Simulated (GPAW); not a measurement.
# Screening of a field by 1T-CrTe2 monolayer

Wanted: the out-of-plane polarisability of 1T-CrTe2 monolayer.

Method: GPAW, PAW setups; layer in a repeated cell with vacuum, relaxation of atoms and in-plane cell, in the first sound run; inputs show where later runs differ, in GPAW 26.7.0.

## Step 1: The structure

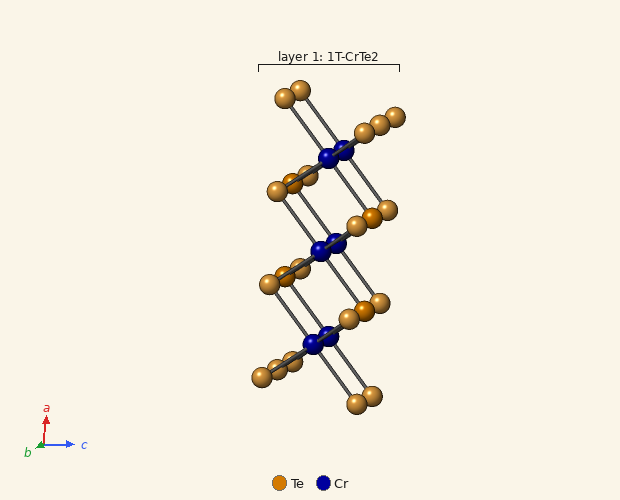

The starting structure, seen from the side, with the c axis across the page (tellurium orange, chromium blue). 2×1×1 cells are drawn. Some periodic images of atoms are drawn too.

The cell holds 3 atoms: 2 Te and 1 Cr. Its edges and angles: a = 3.690 Å, b = 3.690 Å, c = 19.155 Å, α = 90.0°, β = 90.0°, γ = 120.0°. Vacuum lies along c.

## Step 2: Relaxing the atoms

The atoms are relaxed first, since the surface dipole, and with it the work function, follows the positions of the outer layers.

File run.py:

```python
import json
import numpy as np
from ase import Atoms
from ase.filters import FrechetCellFilter
from ase.optimize import BFGS
from gpaw import GPAW, PW

slab = Atoms(
    ['Te', 'Cr', 'Te'],
    positions=[
        [1.84500, 1.06521, 8.00000],
        [0.00000, 0.00000, 9.57769],
        [-0.00000, 2.13042, 11.15538]],
    cell=[[3.69, 0.0, 0.0], [-1.845, 3.19563, 0.0], [0.0, 0.0, 19.1554]],
    pbc=[True, True, True],
    magmoms=[0.0, 3.0, 0.0])

slab.calc = GPAW(mode=PW(600), xc='PBE', kpts={'size': (9, 9, 1), 'gamma': True},
                 occupations={'name': 'fermi-dirac', 'width': 0.05}, nbands='160%',
                 convergence={'density': 1e-05}, maxiter=200,
                 symmetry={'tolerance': 1e-3}, txt='slab.txt')
result = {}
# The in-plane cell is free; stress needs a cell that repeats along all three vectors
path = []
opt = BFGS(FrechetCellFilter(slab, mask=[1, 1, 0, 0, 0, 1]), maxstep=0.2)
opt.attach(lambda: path.append((slab.get_potential_energy(), slab.positions.tolist(), slab.get_forces().tolist())))
result['relaxed'] = bool(opt.run(fmax=0.02, steps=45))
result['path'] = path
result['cell'] = slab.cell.tolist()
print('in-plane lattice', slab.cell.cellpar().round(4)[[0, 1, 5]])
energy = slab.get_potential_energy()
fermi = slab.calc.get_fermi_level()
v = slab.calc.get_electrostatic_potential().mean((0, 1)) - fermi
n = slab.calc.get_pseudo_density().mean((0, 1))
L = slab.cell[2, 2]
z = np.arange(len(v)) * L / len(v)
low, high = slab.positions[:, 2].min(), slab.positions[:, 2].max()
below, above = np.interp([low - 5.8, high + 5.8], z, v)
slopes = [np.interp(x, z, np.gradient(v, z)) for x in (low - 5.8, high + 5.8)]
eps = np.array([[slab.calc.get_eigenvalues(k, s) for k in range(len(slab.calc.get_ibz_k_points()))]
                for s in range(slab.calc.get_number_of_spins())]) - fermi
top, bottom = eps[eps < 0].max(), eps[eps > 0].min()
dipole = slab.get_dipole_moment()[2]
print(f'energy {energy:.4f} eV, Fermi level {fermi:.4f} eV, dipole {dipole:.5f} e A')
print(f'potential 5.8 A off the faces, from the Fermi level: lower {below:.4f} eV, upper {above:.4f} eV')
print(f'slope of the potential there: lower {slopes[0]:.5f}, upper {slopes[1]:.5f} eV/A')
print(f'nearest levels on the mesh: {top:.4f} and {bottom:.4f} eV')
print('magnetic moment', round(slab.get_magnetic_moment(), 3))
result.update(energy=energy, fermi=fermi, dipole=dipole, below=below, above=above, slopes=slopes, edges=[top, bottom],
              z=z.tolist(), v=v.tolist(), n=n.tolist(), positions=slab.positions.tolist(),
              forces=slab.get_forces(apply_constraint=False).tolist(), moments=slab.get_magnetic_moments().tolist())
json.dump(result, open('result.json', 'w'))
```

The run is started by

```console
> OMP_NUM_THREADS=1 OPENBLAS_NUM_THREADS=1 python run.py
```

What it wrote:

```text
Step          Energy          fmax
BFGS:    0      -16.328866        0.622834
BFGS:    1      -16.342616        0.524697
BFGS:    2      -16.373797        0.110238
BFGS:    3      -16.374710        0.121781
BFGS:    4      -16.376048        0.143813
BFGS:    5      -16.377914        0.138163
BFGS:    6      -16.379522        0.084482
BFGS:    7      -16.380025        0.029454
BFGS:    8      -16.380105        0.005086
in-plane lattice [  3.6796   3.6796 120.    ]
energy -16.3723 eV, Fermi level -1.1875 eV, dipole -0.00065 e A
potential 5.8 A off the faces, from the Fermi level: lower 5.1331 eV, upper 5.1338 eV
slope of the potential there: lower -0.00012, upper -0.00024 eV/A
nearest levels on the mesh: -0.0029 and 0.0549 eV
magnetic moment 2.514
```

Run time: 9.5 min. Hardware: 1 thread of AMD EPYC 7R13 (Zen 3), shared host; peak memory 0.49 GiB.

This step gave:

| Quantity | Value |
| --- | --- |
| dipole along the normal | -6.45e-4 e·Å |
| levels nearest the Fermi level on the mesh | -0.002862, 0.05490 eV from the Fermi level |
| site moments | -0.1262, 2.612, -0.1262 μB |
| sum of the site moments | 2.360 μB |

The electrostatic potential energy of an electron (without an applied field's), less the Fermi level, planar mean by z:

```
z (Å)  electrostatic potential energy of an electron (without an applied field's), less the Fermi level, planar mean (eV)
    0                                                                                                                5.13
    1                                                                                                                5.13
    2                                                                                                                5.13
    3                                                                                                                5.13
    4                                                                                                                5.13
    5                                                                                                                5.11
    6                                                                                                                4.83
    7                                                                                                               0.399
    8                                                                                                               -18.1
    9                                                                                                               -3.97
   10                                                                                                               -5.52
   11                                                                                                               -15.4
   12                                                                                                               -1.96
   13                                                                                                                4.67
   14                                                                                                                5.11
   15                                                                                                                5.13
   16                                                                                                                5.13
   17                                                                                                                5.13
   18                                                                                                                5.13
   19                                                                                                                5.13
```

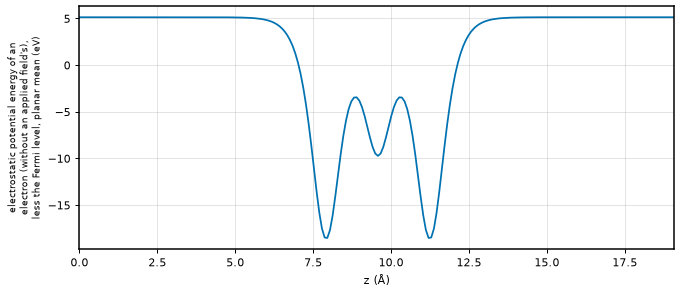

Electrostatic potential energy of an electron (without an applied field's), less the Fermi level, planar mean against z.

The pseudo valence density, planar mean oscillates, so the rows of the table below give means over windows of 1.11 Å about each position, cut where the curve ends. Its maxima inside the range that stand out by 2 % of the span (Å: e/Å³): 7.4: 0.275, 8.6: 0.335, 9.6: 0.437, 10.6: 0.335, 11.8: 0.275. Its minima: 7.9: 0.100, 8.9: 0.303, 10.3: 0.303, 11.3: 0.100.

The pseudo valence density, planar mean by z; means over each step:

```
z (Å)  pseudo valence density, planar mean (e/Å³)
 2.77                                      2.6e-6
 3.88                                      5.3e-5
 4.99                                     0.00118
 6.10                                      0.0251
 7.21                                       0.192
 8.32                                       0.250
 9.43                                       0.366
10.54                                       0.297
11.65                                       0.196
12.76                                      0.0534
13.87                                     0.00258
14.98                                      1.2e-4
16.09                                      5.5e-6
```

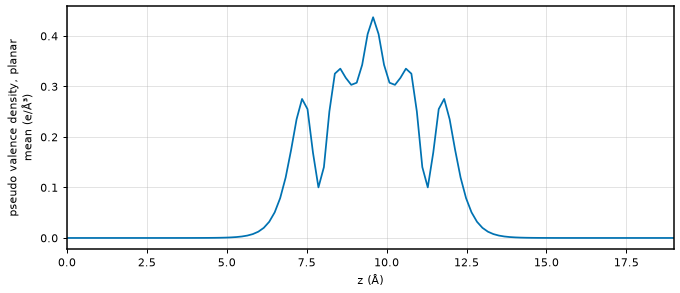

Pseudo valence density, planar mean against z.

Site moment by atom:

```
atom  site moment (μB)
 Te1             -0.13
 Cr2              2.61
 Te3             -0.13
```

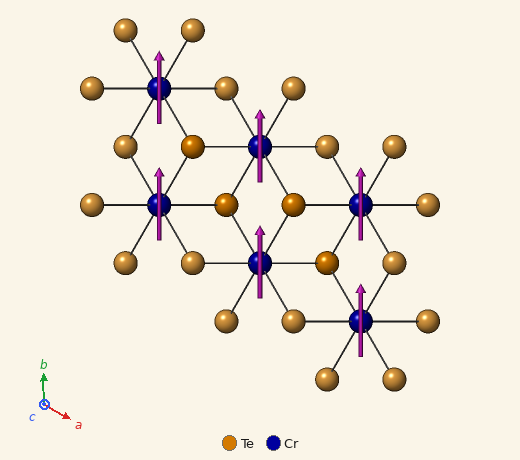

Site moment as arrows, the longest 2.61 μB. Up and down stand for the sign. Arrows give size and sign along the axis of quantisation, drawn up and down the page. 2×1×1 cells are drawn. Some periodic images of atoms are drawn too.

The relaxation lowered the energy of the cell by 0.0525 eV (energies extrapolated to zero smearing; the optimiser's log prints free energies). The largest force left on a free atom is 0.0051 eV/Å.

## Step 3: Plane waves, PBE

With the geometry fixed, the planar mean of the potential gives the vacuum level on each side.

This step: GPAW, PAW setups; slab in vacuum (GPAW 26.7.0).

The cell differs from the one that the last finished run ended in (c 19.155 → 19.337 Å).

Edit run.py of step 2 so:

```diff
@@ -3,4 +3,2 @@
 from ase import Atoms
-from ase.filters import FrechetCellFilter
-from ase.optimize import BFGS
 from gpaw import GPAW, PW
@@ -10,22 +8,15 @@
     positions=[
-        [1.84500, 1.06521, 8.00000],
-        [0.00000, 0.00000, 9.57769],
-        [-0.00000, 2.13042, 11.15538]],
-    cell=[[3.69, 0.0, 0.0], [-1.845, 3.19563, 0.0], [0.0, 0.0, 19.1554]],
-    pbc=[True, True, True],
+        [1.83982, 1.06222, 8.00000],
+        [0.00000, -0.00000, 9.66854],
+        [-0.00000, 2.12444, 11.33708]],
+    cell=[[3.67964, 0.0, 0.0], [-1.83982, 3.18666, 0.0], [0.0, 0.0, 19.3371]],
+    pbc=[True, True, False],
     magmoms=[0.0, 3.0, 0.0])
 
-slab.calc = GPAW(mode=PW(600), xc='PBE', kpts={'size': (9, 9, 1), 'gamma': True},
+slab.calc = GPAW(mode=PW(400), xc='PBE', kpts={'size': (9, 9, 1), 'gamma': True},
                  occupations={'name': 'fermi-dirac', 'width': 0.05}, nbands='160%',
                  convergence={'density': 1e-05}, maxiter=200,
+                 poissonsolver={'dipolelayer': 'xy'},
                  symmetry={'tolerance': 1e-3}, txt='slab.txt')
 result = {}
-# The in-plane cell is free; stress needs a cell that repeats along all three vectors
-path = []
-opt = BFGS(FrechetCellFilter(slab, mask=[1, 1, 0, 0, 0, 1]), maxstep=0.2)
-opt.attach(lambda: path.append((slab.get_potential_energy(), slab.positions.tolist(), slab.get_forces().tolist())))
-result['relaxed'] = bool(opt.run(fmax=0.02, steps=45))
-result['path'] = path
-result['cell'] = slab.cell.tolist()
-print('in-plane lattice', slab.cell.cellpar().round(4)[[0, 1, 5]])
 energy = slab.get_potential_energy()
```

What it wrote:

```text
energy -16.3165 eV, Fermi level -1.2229 eV, dipole -0.00066 e A
potential 5.8 A off the faces, from the Fermi level: lower 5.1306 eV, upper 5.1340 eV
slope of the potential there: lower 0.00006, upper -0.00006 eV/A
nearest levels on the mesh: -0.0025 and 0.0553 eV
magnetic moment 2.513
```

Wall time 56 s (1 thread); peak memory 0.23 GiB.

This step gave:

```yaml
dipole_along_the_normal: -6.56e-4 e·Å
levels_nearest_the_fermi_level_on_the_mesh: -0.002506, 0.05528 eV from the Fermi level
upper_work_function: 5.134 eV
lower_work_function: 5.131 eV
site_moments: -0.1262, 2.610, -0.1262 μB
sum_of_the_site_moments: 2.358 μB
```

The electrostatic potential energy of an electron (without an applied field's), less the Fermi level, planar mean by z:

```
z (Å)  electrostatic potential energy of an electron (without an applied field's), less the Fermi level, planar mean (eV)
    0                                                                                                                5.13
    1                                                                                                                5.13
    2                                                                                                                5.13
    3                                                                                                                5.13
    4                                                                                                                5.13
    5                                                                                                                5.12
    6                                                                                                                4.90
    7                                                                                                                1.40
    8                                                                                                               -18.4
    9                                                                                                               -3.54
   10                                                                                                               -6.74
   11                                                                                                               -13.1
   12                                                                                                               -3.77
   13                                                                                                                4.54
   14                                                                                                                5.10
   15                                                                                                                5.13
   16                                                                                                                5.13
   17                                                                                                                5.13
   18                                                                                                                5.13
   19                                                                                                                5.13
```

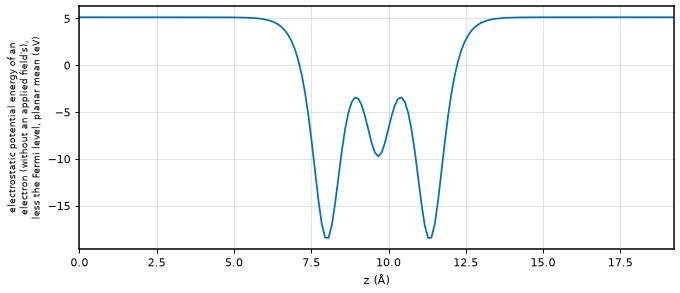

Electrostatic potential energy of an electron (without an applied field's), less the Fermi level, planar mean against z.

The pseudo valence density, planar mean oscillates, so the rows of the table below give means over windows of 1.07 Å about each position, cut where the curve ends. Its maxima inside the range that stand out by 2 % of the span (Å: e/Å³): 7.5: 0.276, 8.6: 0.337, 9.7: 0.437, 10.7: 0.337, 11.8: 0.276. Its minima: 7.9: 0.101, 9.0: 0.302, 10.3: 0.302, 11.4: 0.101.

Table of pseudo valence density, planar mean by z; means over each step:

```
z (Å)  pseudo valence density, planar mean (e/Å³)
 3.74                                      2.8e-5
 4.81                                      5.4e-4
 5.88                                      0.0107
 6.95                                       0.141
 8.02                                       0.210
 9.09                                       0.340
10.16                                       0.346
11.23                                       0.216
12.30                                       0.156
13.37                                      0.0135
14.44                                      6.8e-4
15.51                                      3.5e-5
```

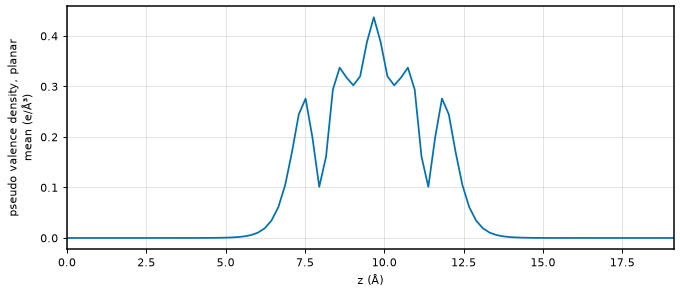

Pseudo valence density, planar mean, plotted against z.

The potential is flat to 5.5e-5 eV/Å where it is read, so the vacuum is wide enough.

## Step 4: Field on

A uniform field along the normal polarises the slab; the atoms stay fixed, so this is the electronic response alone.

Edit run.py of step 3 so:

```diff
@@ -4,2 +4,3 @@
 from gpaw import GPAW, PW
+from gpaw.external import ConstantElectricField
 
@@ -19,2 +20,3 @@
                  poissonsolver={'dipolelayer': 'xy'},
+                 external=ConstantElectricField(-0.2, [0, 0, 1]),
                  symmetry={'tolerance': 1e-3}, txt='slab.txt')
```

What it wrote:

```text
energy -16.3241 eV, Fermi level -1.2251 eV, dipole -0.07836 e A
potential 5.8 A off the faces, from the Fermi level: lower 4.5313 eV, upper 5.7405 eV
slope of the potential there: lower 0.00007, upper -0.00004 eV/A
nearest levels on the mesh: -0.0026 and 0.0550 eV
magnetic moment 2.514
```

Wall time 2.5 min (1 thread); peak memory 0.33 GiB.

Numbers from this step:

- dipole along the normal: -0.07836 e·Å
- levels nearest the Fermi level on the mesh: -0.002614, 0.05503 eV from the Fermi level
- site moments: -0.1265, 2.610, -0.1259 μB
- potential below the slab, the applied field's own ramp left out: 4.531 eV from the Fermi level
- potential above the slab, the applied field's own ramp left out: 5.740 eV from the Fermi level

Electrostatic potential energy of an electron (without an applied field's), less the Fermi level, planar mean against z:

```
z (Å)  electrostatic potential energy of an electron (without an applied field's), less the Fermi level, planar mean (eV)
    0                                                                                                                5.14
    2                                                                                                                4.53
    4                                                                                                                4.53
    6                                                                                                                4.32
    8                                                                                                               -18.8
   10                                                                                                               -6.68
   12                                                                                                               -3.33
   14                                                                                                                5.70
   16                                                                                                                5.74
   18                                                                                                                5.74
```

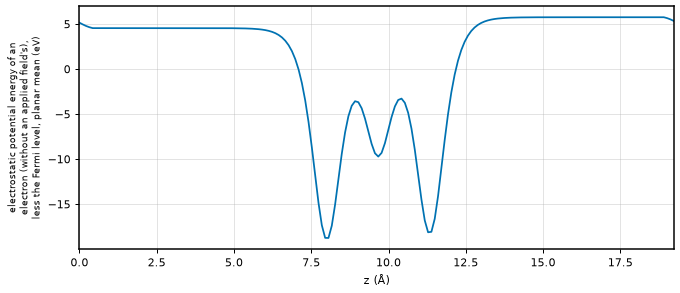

Electrostatic potential energy of an electron (without an applied field's), less the Fermi level, planar mean against z.

The dipole is now -0.0784 e Å, against -6.6e-4 in the run without a field.

[end of part 1 of 2]

[Logs are printed without paths, hosts, clocks, repeated set-up lines and the standing remarks that a program may print on its own settings, such as how far it seeks lower states.]

[Hosts, paths, dates, database ids (printed as entryN), source tags and the programs' standing remarks are cut or masked in the printed files.]
